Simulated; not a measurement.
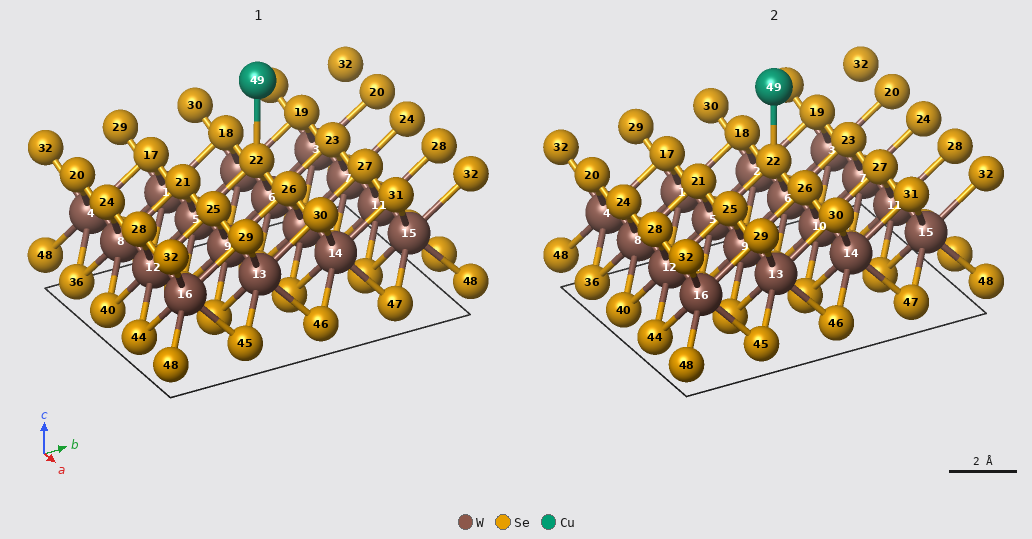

Two geometries of a slab of composition W$_{16}$Se$_{32}$Cu, drawn at one scale. One is the start of a relaxation, the other its converged end. The picture is a ball-and-stick view of the cell of the calculation, outlined in the plane, without the vacuum (origin shifted), seen slightly off an axis.

Theory: DFT, PBEsol, PAW, plane waves. Set-up: plane-wave cutoff 420 eV; k-point mesh 1 × 1 × 1; collinear spin; atoms relaxed in a fixed cell; force threshold 0.03 eV/Å; at most 80 steps.

Which one is relaxed?

Answer. Structure 2 is the relaxed one. The atom that moves furthest relative to the layer's centre is the Cu atom (0.21 Å at 11° to the normal (−c side)). Largest moves by element: Cu 0.21 Å, Se 0.06 Å, W 0.06 Å. The cell doesn't change. Among the contacts that change: Cu–Se 2.470 → 2.284 Å, W–W 3.193 → 3.271 Å, Se–W 2.444 → 2.518 Å, Se–W 2.580 → 2.524 Å. Bond angles that change, for instance: Se–W–Se 138.8° → 136.0°, Se–W–Se 133.2° → 136.0°, W–Se–W 78.3° → 80.8°. After 4 geometry steps the energy has fallen by 0.452 eV per cell of the calculation. The largest force component goes from 1.3 to 0.029 eV/Å.

Cost: the PBEsol relaxation behind this (49 atoms in its input) took 9 s of wall time on one NVIDIA GB200 GPU, with 8 threads of Arm Neoverse V2. Launch command: `dft run in.yaml --threads 8 --pin off --max-ram 118750MiB --runs-dir r --events-out ev --progress --plain --backend cuda --devices 0, --max-vram 170GiB`. The host was shared, so the time is rough. The program was a development build.
